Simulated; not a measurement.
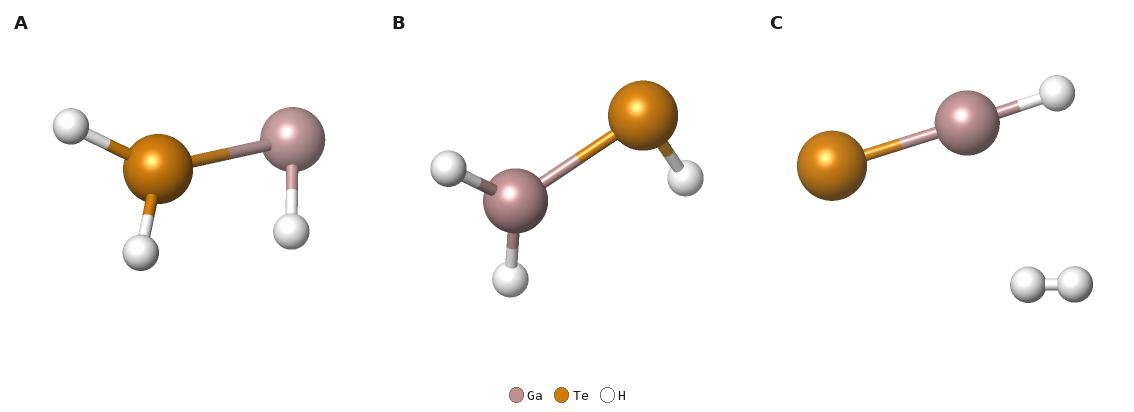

3 stationary structures of one formula. Geometries: PBE-D4/def2-SVP. Electronic energies: PBE-D4/def2-SVP, without zero-point energy. No frequency run is at hand to confirm each as a minimum.

**Which is lowest in energy, and by how much?**

B is lowest; C lies 40.9 kJ/mol above it (Cs), A lies 158.1 kJ/mol above it.

Run times: 3 timed runs behind this (inputs of 5 atoms) took 9 to 11 s of wall time each, on 2 threads of Arm Neoverse V2. The hosts were shared, so the times are rough. The program was a development build.
